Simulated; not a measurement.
**GaAs wire along [100], 14 atoms a period, H-terminated: bands under strain**

What gap, if any, does the GaAs wire along [100], 14 atoms a period, H-terminated have, and how does it change under strain?

Calculated with an electronic-structure code; DFT PBE, plane waves, PAW; relaxation of a wire's period, in the first sound run; inputs show where later runs differ.

**1. Starting point**

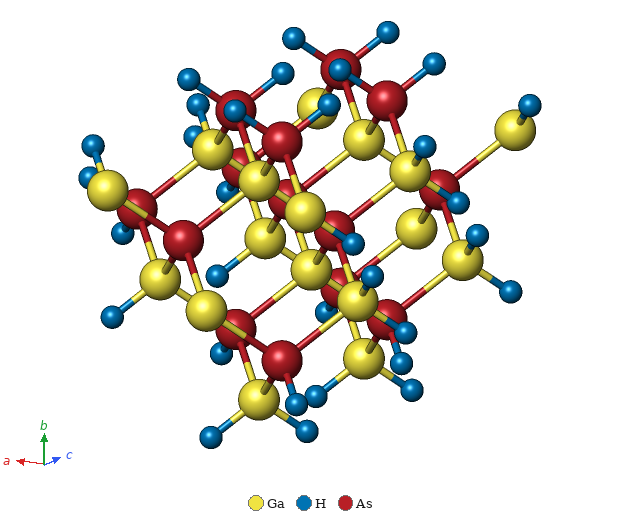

The cell as given, at a slant to the c axis (gallium yellow, hydrogen blue, arsenic red). 1×1×2 cells are drawn. Some periodic images of atoms are drawn too.

The cell holds 30 atoms: 7 Ga, 16 H and 7 As. Cell: a = 15.795 Å, b = 15.795 Å, c = 5.750 Å, α = 90.0°, β = 90.0°, γ = 90.0°. Vacuum lies along a and b. The structure's axis is c.

**2. Relaxation of atoms and period**

Band widths follow the bond lengths, so the wire is relaxed first. The atoms and the third cell vector are free; the box across stays fixed as vacuum. A Fermi-Dirac smearing is set since the result may be a metal. The pressure printed is a third of the stress's trace over the whole box, vacuum included; only the stress along the axis is relaxed.

The input, input.yaml:

```yaml
crystal:
  lattice:
    - [15.795, 0.0, 0.0]
    - [0.0, 15.795, 0.0]
    - [0.0, 0.0, 5.75]
  atoms:
    - { symbol: Ga, position: [0.273011296, 0.637050549, 0.0] }
    - { symbol: Ga, position: [0.455030923, 0.455030923, 0.0] }
    - { symbol: Ga, position: [0.637050549, 0.637050549, 0.0] }
    - { symbol: H, position: [0.307364388, 0.307364388, 0.094366449] }
    - { symbol: H, position: [0.420677831, 0.784717084, 0.094366449] }
    - { symbol: H, position: [0.215257993, 0.579297246, 0.158645813] }
    - { symbol: H, position: [0.694803853, 0.694803853, 0.158645813] }
    - { symbol: As, position: [0.36402111, 0.36402111, 0.25] }
    - { symbol: As, position: [0.36402111, 0.728060362, 0.25] }
    - { symbol: As, position: [0.546040736, 0.546040736, 0.25] }
    - { symbol: H, position: [0.215257993, 0.512784226, 0.341354187] }
    - { symbol: H, position: [0.512784226, 0.215257993, 0.341354187] }
    - { symbol: H, position: [0.694803853, 0.397277619, 0.341354187] }
    - { symbol: H, position: [0.307364388, 0.784717084, 0.405633551] }
    - { symbol: Ga, position: [0.273011296, 0.455030923, 0.5] }
    - { symbol: Ga, position: [0.455030923, 0.273011296, 0.5] }
    - { symbol: Ga, position: [0.455030923, 0.637050549, 0.5] }
    - { symbol: Ga, position: [0.637050549, 0.455030923, 0.5] }
    - { symbol: H, position: [0.602697458, 0.784717084, 0.594366449] }
    - { symbol: H, position: [0.784717084, 0.602697458, 0.594366449] }
    - { symbol: H, position: [0.215257993, 0.397277619, 0.658645813] }
    - { symbol: H, position: [0.397277619, 0.215257993, 0.658645813] }
    - { symbol: As, position: [0.36402111, 0.546040736, 0.75] }
    - { symbol: As, position: [0.546040736, 0.36402111, 0.75] }
    - { symbol: As, position: [0.546040736, 0.728060362, 0.75] }
    - { symbol: As, position: [0.728060362, 0.546040736, 0.75] }
    - { symbol: H, position: [0.215257993, 0.694803853, 0.841354187] }
    - { symbol: H, position: [0.489384014, 0.784717084, 0.905633551] }
    - { symbol: H, position: [0.602697458, 0.307364388, 0.905633551] }
    - { symbol: H, position: [0.784717084, 0.489384014, 0.905633551] }
kpoints:
  mp_grid: { grid: [1, 1, 14] }
scf:
  occupations: { method: fermi_dirac, width: 0.05 }
hamiltonian:
  xc: pbe
relax:
  cell: { fix: [a, b, alpha, beta, gamma] }
  max_steps: 45
  f_tol: 0.03
```

Command:

```console
dft run input.yaml --threads 4 --pin off --max-ram 16384MiB --backend cpu --events-out ev --progress --plain --runs-dir out
```

Numbers of over 12 decimals in the logs are rounded to 6 here.

The log of the run:

```text
Engine: dft, aarch64-unknown-linux-gnu
Pseudopotentials: kind: paw
Pseudopotential: Ga, paw, valence charge 13, recommended cutoff 420 eV (normal), Ga.paw
Pseudopotential: H, paw, valence charge 1, recommended cutoff 420 eV (normal), H.paw
Pseudopotential: As, paw, valence charge 15, recommended cutoff 420 eV (normal), As.paw
Functional definition: PBE
  parameter kappa = 0.804
  parameter beta = 0.066725
  exchange = pbe_x(kappa = kappa, mu = beta*pi^2/3)
  correlation = pbe_c(beta = beta)
Crystal: 30 atoms, lattice volume = 1434.522 Å³
Basis set: ecut = 420 eV, 28075 PW (Γ), exchange–correlation on 216×216×80 points (8 copies of the dense FFT grid, shifted against one another)
Bands: 136, of which v1, the nominal top of the filled ones, is band 106 counted from 1 (105 counted from 0)
Symmetry: 1 space group operations
Space group: P1 (ITA 1), of the structure as read, at distance tolerance 1.1e-4 Å
k-points: 8 of 14 (time reversal used)
Non-local potential: Ga, projectors of the file, l = 0: 2, l = 1: 2, l = 2: 3, l = 3: 1
Non-local potential: H, projectors of the file, l = 0: 2, l = 1: 1
Non-local potential: As, projectors of the file, l = 0: 2, l = 1: 2, l = 2: 3, l = 3: 1
PAW form: soft (Blöchl's): semilocal exchange-correlation on the pseudo side does not see the compensation charge
PAW one-centre angular grid: Ga, 590 points (default); XC on 64 Gauss nodes
PAW one-centre angular grid: H, 110 points (default); XC on 64 Gauss nodes
PAW one-centre angular grid: As, 590 points (default); XC on 64 Gauss nodes
Initial density: superposition of atomic densities (neutral atoms: chi_scale 0, normalization atom), corrected by the library's trained network
Initial wavefunctions: pseudopotential atomic-orbital guess
Functional: x = pbe(κ = 0.804, μ = 0.219515), c = pbe(β = 0.066725)
SCF iter   1: F=—  HF=-60726.262813 eV  |F-HF|=—  |Δ(HF+E_count)|=         —  Δρ=3.09e-3  dr2=9.95e-1  ethr=1.77e-3  ⟨swp⟩=6.2  Hψ=4388  notcnv=0  defer=80
preconditioner: auto → Resta (q_TF=auto, 1.984 Å⁻¹)  ε∞=1.7  [insulator: Δε(μ)=2.464 eV  Ē_g=13.743 eV  σ=0.050 eV  W_gap=1.00  n_scr=182 (ndim 8)  ℏωp=11.7 eV  f_vac=0.643  D(μ)=0.00/eV (n_scr^D=0)  ε∞_Penn≈1.7  vacuum switching on, ρ_ref=1.4e-2 e/Å³]
SCF iter   2: F=—  HF=-60726.025173 eV  |F-HF|=—  |Δ(HF+E_count)|=   2.38e-1  Δρ=2.01e-3  dr2=2.15e-1  ethr=4.69e-4  ⟨swp⟩=3.0  Hψ=1480  notcnv=0  defer=183
SCF iter   3: F=—  HF=-60725.989599 eV  |F-HF|=—  |Δ(HF+E_count)|=   3.56e-2  Δρ=7.48e-4  dr2=1.39e-2  ethr=1.02e-4  ⟨swp⟩=3.0  Hψ=1469  notcnv=0  defer=175
SCF iter   4: F=—  HF=-60725.990547 eV  |F-HF|=—  |Δ(HF+E_count)|=   9.48e-4  Δρ=3.28e-4  dr2=1.90e-3  ethr=6.57e-6  ⟨swp⟩=2.5  Hψ=1457  notcnv=0  defer=175
SCF iter   5: F=—  HF=-60725.991038 eV  |F-HF|=—  |Δ(HF+E_count)|=   4.91e-4  Δρ=1.02e-4  dr2=1.86e-4  ethr=8.97e-7  ⟨swp⟩=2.0  Hψ=1635  notcnv=0  defer=175
SCF iter   6: F=—  HF=-60725.991053 eV  |F-HF|=—  |Δ(HF+E_count)|=   1.45e-5  Δρ=3.04e-5  dr2=1.40e-5  ethr=8.79e-8  ⟨swp⟩=2.0  Hψ=1561  notcnv=0  defer=175
SCF iter   7: F=—  HF=-60725.991219 eV  |F-HF|=—  |Δ(HF+E_count)|=   1.66e-4  Δρ=1.12e-5  dr2=2.88e-6  ethr=6.60e-9  ⟨swp⟩=2.1  Hψ=1809  notcnv=0  defer=175
SCF iter   8: F=—  HF=-60725.991220 eV  |F-HF|=—  |Δ(HF+E_count)|=   1.22e-6  Δρ=4.45e-6  dr2=3.82e-7  ethr=1.36e-9  ⟨swp⟩=2.0  Hψ=1595  notcnv=0  defer=175
SCF iter   9: F=-60725.991221 eV  HF=-60725.991221 eV  |F-HF|=1.80e-8  |Δ(HF+E_count)|=   3.39e-7  Δρ=1.47e-6  dr2=3.47e-8  ethr=4.72e-11  ⟨swp⟩=4.0  Hψ=3379  notcnv=0
SCF 1 converged in 9 iterations: F = -60725.991221 eV  dr2 = 3.47e-8
  greatest PAW one-centre occupation: 0.999 electrons in one spin orbital (limit 2), on the As atom at site 8 (counted from 0), in its partial waves of l = 2
relax step   1: F+E_penalty+E_count = -60725.99122052 eV  Δ(F+E_penalty+E_count) = +0.000e0 eV  max|allowed force component| = 1.075e0 eV/Å  Δτ_max = 0.0000 Å  P = -0.178 GPa  Ω = 1434.522 Å³  fix = [a, b, alpha, beta, gamma]  reactions: a -0.254, b -0.206 GPa; alpha -0.098, beta -0.140, gamma -0.010 GPa/rad  (9 SCF iters, dr2 threshold 1.00e-7 eV, accepted)
Crystal: 30 atoms, lattice volume = 1439.980 Å³
Basis set: ecut = 420 eV, 28227 PW (Γ), exchange–correlation on 216×216×80 points (8 copies of the dense FFT grid, shifted against one another)
Initial density: handed on by an earlier stage of this run
Initial wavefunctions: those handed on with the density
iter 1 solved again at ethr=2.81e-4 eV; its pass at ethr=3.10e-3 eV (dr2=5.96e-1 eV) is discarded
SCF iter   1: F=—  HF=-60727.224549 eV  |F-HF|=—  |Δ(HF+E_count)|=         —  Δρ=7.66e-3  dr2=6.00e-1  ethr=2.81e-4  ⟨swp⟩=4.0  Hψ=4858  notcnv=0
preconditioner: auto → Resta (q_TF=auto, 1.983 Å⁻¹)  ε∞=1.7  [insulator: Δε(μ)=2.402 eV  Ē_g=13.677 eV  σ=0.050 eV  W_gap=1.00  n_scr=182 (ndim 8)  ℏωp=11.7 eV  f_vac=0.642  D(μ)=0.00/eV (n_scr^D=0)  ε∞_Penn≈1.7  vacuum switching on, ρ_ref=1.4e-2 e/Å³]
SCF iter   2: F=—  HF=-60727.095730 eV  |F-HF|=—  |Δ(HF+E_count)|=   1.29e-1  Δρ=3.72e-3  dr2=1.06e-1  ethr=2.81e-4  ⟨swp⟩=5.0  Hψ=1866  notcnv=0
SCF iter   3: F=—  HF=-60727.090715 eV  |F-HF|=—  |Δ(HF+E_count)|=   5.02e-3  Δρ=8.90e-4  dr2=3.17e-2  ethr=5.00e-5  ⟨swp⟩=2.0  Hψ=1726  notcnv=0  defer=178
SCF iter   4: F=—  HF=-60727.084337 eV  |F-HF|=—  |Δ(HF+E_count)|=   6.38e-3  Δρ=3.01e-4  dr2=1.65e-3  ethr=1.50e-5  ⟨swp⟩=2.0  Hψ=1380  notcnv=0  defer=178
SCF iter   5: F=—  HF=-60727.084493 eV  |F-HF|=—  |Δ(HF+E_count)|=   1.56e-4  Δρ=9.14e-5  dr2=1.16e-4  ethr=7.79e-7  ⟨swp⟩=2.1  Hψ=1647  notcnv=0  defer=178
SCF iter   6: F=—  HF=-60727.084521 eV  |F-HF|=—  |Δ(HF+E_count)|=   2.73e-5  Δρ=2.81e-5  dr2=1.30e-5  ethr=5.46e-8  ⟨swp⟩=2.0  Hψ=1638  notcnv=0  defer=178
SCF iter   7: F=-60727.084524 eV  HF=-60727.084524 eV  |F-HF|=3.01e-7  |Δ(HF+E_count)|=   3.39e-6  Δρ=9.73e-6  dr2=1.56e-6  ethr=1.42e-9  ⟨swp⟩=4.0  Hψ=3541  notcnv=0
SCF 2 converged in 7 iterations: F = -60727.084524 eV  dr2 = 1.56e-6
relax step   2: F+E_penalty+E_count = -60727.08452439 eV  Δ(F+E_penalty+E_count) = -1.093e0 eV  max|allowed force component| = 5.354e-1 eV/Å  Δτ_max = 0.1949 Å  P = -0.117 GPa  Ω = 1439.980 Å³  energy of the carried Pulay correction = -9.751e-4 eV  fix = [a, b, alpha, beta, gamma]  reactions: a -0.141, b -0.204 GPa; alpha -0.052, beta -0.119, gamma -0.016 GPa/rad  (7 SCF iters, dr2 threshold 3.00e-6 eV, accepted)
Crystal: 30 atoms, lattice volume = 1447.202 Å³
Basis set: ecut = 420 eV, 28331 PW (Γ), exchange–correlation on 216×216×80 points (8 copies of the dense FFT grid, shifted against one another)
[...]
Initial wavefunctions: pseudopotential atomic-orbital guess (no wavefunctions were taken with the density)
iter 1 solved again at ethr=3.76e-7 eV; its pass at ethr=3.10e-3 eV (dr2=7.96e-4 eV) is discarded
SCF iter   1: F=—  HF=-60727.473770 eV  |F-HF|=—  |Δ(HF+E_count)|=         —  Δρ=1.63e-4  dr2=9.57e-6  ethr=3.76e-7  ⟨swp⟩=3.6  Hψ=7597  notcnv=0
preconditioner: auto → Resta (q_TF=auto, 1.978 Å⁻¹)  ε∞=1.7  [insulator: Δε(μ)=3.044 eV  Ē_g=13.798 eV  σ=0.050 eV  W_gap=1.00  n_scr=182 (ndim 8)  ℏωp=11.6 eV  f_vac=0.645  D(μ)=0.00/eV (n_scr^D=0)  ε∞_Penn≈1.7  vacuum switching on, ρ_ref=1.4e-2 e/Å³]
SCF iter   2: F=—  HF=-60727.491797 eV  |F-HF|=—  |Δ(HF+E_count)|=   1.80e-2  Δρ=8.18e-5  dr2=2.73e-6  ethr=4.52e-9  ⟨swp⟩=3.9  Hψ=2200  notcnv=0
SCF iter   3: F=—  HF=-60727.500313 eV  |F-HF|=—  |Δ(HF+E_count)|=   8.52e-3  Δρ=1.11e-5  dr2=1.09e-6  ethr=1.29e-9  ⟨swp⟩=3.1  Hψ=2050  notcnv=0
SCF iter   4: F=—  HF=-60727.500597 eV  |F-HF|=—  |Δ(HF+E_count)|=   2.84e-4  Δρ=2.40e-6  dr2=5.54e-8  ethr=5.12e-10  ⟨swp⟩=2.0  Hψ=1653  notcnv=0
SCF iter   5: F=—  HF=-60727.500612 eV  |F-HF|=—  |Δ(HF+E_count)|=   1.50e-5  Δρ=8.89e-7  dr2=1.15e-8  ethr=2.61e-11  ⟨swp⟩=2.0  Hψ=1519  notcnv=0
SCF iter   6: F=—  HF=-60727.500616 eV  |F-HF|=—  |Δ(HF+E_count)|=   4.01e-6  Δρ=3.22e-7  dr2=2.64e-9  ethr=5.40e-12  ⟨swp⟩=2.5  Hψ=1801  notcnv=0
SCF iter   7: F=-60727.500616 eV  HF=-60727.500616 eV  |F-HF|=2.43e-9  |Δ(HF+E_count)|=   2.92e-7  Δρ=7.32e-8  dr2=9.67e-11  ethr=1.00e-12  ⟨swp⟩=3.0  Hψ=4532  notcnv=0
SCF 10 converged in 7 iterations: F = -60727.500616 eV  dr2 = 9.67e-11
relax step  10: F+E_penalty+E_count = -60727.50061601 eV  Δ(F+E_penalty+E_count) = -4.943e-3 eV  max|allowed force component| = 2.118e-2 eV/Å  Δτ_max = 0.0000 Å  P = -0.005 GPa  Ω = 1460.088 Å³  fix = [a, b, alpha, beta, gamma]  reactions: a -0.012, b -0.013 GPa; alpha -0.003, beta -0.004, gamma +0.002 GPa/rad  stress off target by 9.89e-3 GPa on what of the cell is left free  SCF on the basis re-selected at this cell (its energy is not comparable with the rows above)  (7 SCF iters)
basis re-selected at this cell: Δ(F+E_penalty+E_count) = -4.943e-3 eV, ΔP = +0.003 GPa vs the last step (what re-selecting the basis moved, of the pressure what is left beyond the Pulay correction that the steps carried, after the strain that the cell walked since its last selection, with what the two solves' SCF thresholds leave and, on support functions, any second-order correction that the steps lacked; it is no m [...]
SCF converged after 7 iterations
Free energy (F): -60727.500616 eV
Harris-Foulkes:  -60727.500616 eV  (|F-HF|=2.43e-9)
Internal energy: -60727.500616 eV  (E = F + TS)
E sigma→0 (E₀):  -60727.500616 eV
Fermi energy:    -1.213223 eV
--- Per-component energies (eV) ---
  E_band       = -4222.427372
  E_kinetic    = 1733.202341
  E_local      = -104104.932965  (includes V_loc(G=0)·N_el)
  E_nonlocal   = -1696.908862
  E_hartree    = 51122.159283
  E_xc         = -1171.650169
  E_vxc        = -1132.124331  (∫ρ·V_xc dr)
  E_paw        = -26777.579472  (= ΣΔE_a)
  E_vpaw       = -1265.963100  (= ΣTr[D̂ρ^β])
  E_aug_tail   = -0.019468  (compensation charges beyond the density's cutoff)
  E_ewald      = 20168.228696
  E_smearing   = -0.000000  (= −TS)
  E_closure    = -0.000000  (closes the sum)
  Σ components = -60727.500616   (vs F -60727.500616, Δ=0.00e0)
--- Forces (eV/Å), atoms counted from 1 ---
  atom   1  Ga    -0.00241785     0.02030953    -0.02084606
  atom   2  Ga    -0.00053143    -0.00904105    -0.00202933
  atom   3  Ga     0.00887253     0.02118208    -0.00927467
  atom   4  H      0.00284593    -0.00042716     0.00316224
  atom   5  H     -0.00418667    -0.00627789     0.00038393
  atom   6  H      0.00707832     0.00321804    -0.00038722
  atom   7  H     -0.00160619    -0.00266189     0.00793819
  atom   8  As     0.00205536     0.00968207     0.01183212
  atom   9  As    -0.01174144    -0.01034293    -0.00183671
  atom  10  As    -0.00374024    -0.01084991    -0.00270817
  atom  11  H     -0.00857317     0.00502315    -0.00325804
  atom  12  H      0.00367100     0.00013342    -0.00147971
  atom  13  H      0.00285526    -0.00166471    -0.00770176
  atom  14  H      0.00007507     0.00050280    -0.00249834
  atom  15  Ga     0.00834703    -0.00618022     0.00529164
  atom  16  Ga    -0.00516284    -0.00123917    -0.00893841
  atom  17  Ga     0.00482485     0.01927089     0.00688672
  atom  18  Ga     0.00939747    -0.01306573    -0.00263312
  atom  19  H      0.01091159     0.00027823     0.00096643
  atom  20  H     -0.00962632     0.00110388    -0.00273780
  atom  21  H     -0.00515600    -0.00044078    -0.00255930
  atom  22  H      0.00545520     0.00039158    -0.00036956
  atom  23  As     0.00011471    -0.01934528     0.00919333
  atom  24  As    -0.00527183     0.01773145     0.00385062
  atom  25  As     0.01131250    -0.01333761     0.00614194
  atom  26  As    -0.01507236     0.00512487     0.01759228
  atom  27  H      0.00149983    -0.00320334     0.00313298
  atom  28  H     -0.00459845    -0.00183857     0.00107255
  atom  29  H      0.00457300     0.00171020    -0.00258834
  atom  30  H     -0.00620521    -0.00574442    -0.00559920
  max |Σ_I F_I| component: 1.53e-6 eV/Å
--- Stress (GPa, compression-positive) ---
       -0.011572      -0.001969       0.003531
       -0.001969      -0.012748       0.003372
        0.003531       0.003372       0.009886
  P = ⅓ Tr σ = -0.0048 GPa (-0.048 kbar)
--- Relaxed structure (9 steps of the walk, 9 accepted, 1 SCFs on fresh bases) ---
  F+E_penalty+E_count = -60727.50061601 eV   max|allowed force component| = 2.118e-2 eV/Å   (the final SCF, on the basis selected at the relaxed cell)
  cell:  # Å, volume = 1460.0883 Å³
    - [15.795, 0, 0]
    - [0, 15.795, 0]
    - [0, 0, 5.852479]
  atoms:
    - { symbol: Ga, position: [0.262889, 0.652119, -0.063301] }
    - { symbol: Ga, position: [0.450296, 0.457111, 0.00331279] }
    - { symbol: Ga, position: [0.637743, 0.642216, 0.037379] }
    - { symbol: H, position: [0.318151, 0.317048, 0.111337] }
    - { symbol: H, position: [0.415792, 0.784823, 0.165579] }
    - { symbol: H, position: [0.190658, 0.610135, 0.077410] }
    - { symbol: H, position: [0.695587, 0.706214, 0.168933] }
    - { symbol: As, position: [0.371456, 0.368884, 0.277209] }
    - { symbol: As, position: [0.357603, 0.715099, 0.252385] }
    - { symbol: As, position: [0.545573, 0.545627, 0.253057] }
    - { symbol: H, position: [0.205534, 0.500267, 0.376625] }
    - { symbol: H, position: [0.532668, 0.226514, 0.319826] }
    - { symbol: H, position: [0.702439, 0.400551, 0.351865] }
    - { symbol: H, position: [0.307793, 0.769792, 0.418203] }
    - { symbol: Ga, position: [0.264666, 0.443586, 0.525539] }
    - { symbol: Ga, position: [0.461477, 0.261957, 0.479300] }
    - { symbol: Ga, position: [0.447171, 0.624558, 0.502097] }
    - { symbol: Ga, position: [0.634113, 0.450078, 0.492322] }
    - { symbol: H, position: [0.605803, 0.764084, 0.586074] }
    - { symbol: H, position: [0.783875, 0.595897, 0.652014] }
    - { symbol: H, position: [0.233808, 0.376217, 0.703119] }
    - { symbol: H, position: [0.403213, 0.206816, 0.635347] }
    - { symbol: As, position: [0.357098, 0.543858, 0.757728] }
    - { symbol: As, position: [0.535999, 0.369266, 0.734513] }
    - { symbol: As, position: [0.546803, 0.714201, 0.741106] }
    - { symbol: As, position: [0.713591, 0.545920, 0.767703] }
    - { symbol: H, position: [0.251537, 0.728432, 0.768351] }
    - { symbol: H, position: [0.503203, 0.790092, 0.848819] }
    - { symbol: H, position: [0.596833, 0.321275, 0.889716] }
    - { symbol: H, position: [0.770411, 0.491345, 0.916432] }
```

Wall time 7.6 min (4 threads of Arm Neoverse V1, shared host); peak memory 3.9 GiB.

(Continued in part 2 of 4.)

[Logs are printed without paths, hosts, clocks, repeated set-up lines and the standing remarks that a program may print on its own settings, such as how far it seeks lower states.]

[Hosts, paths, dates, database ids (printed as entryN), source tags and the programs' standing remarks are cut or masked in the printed files.]
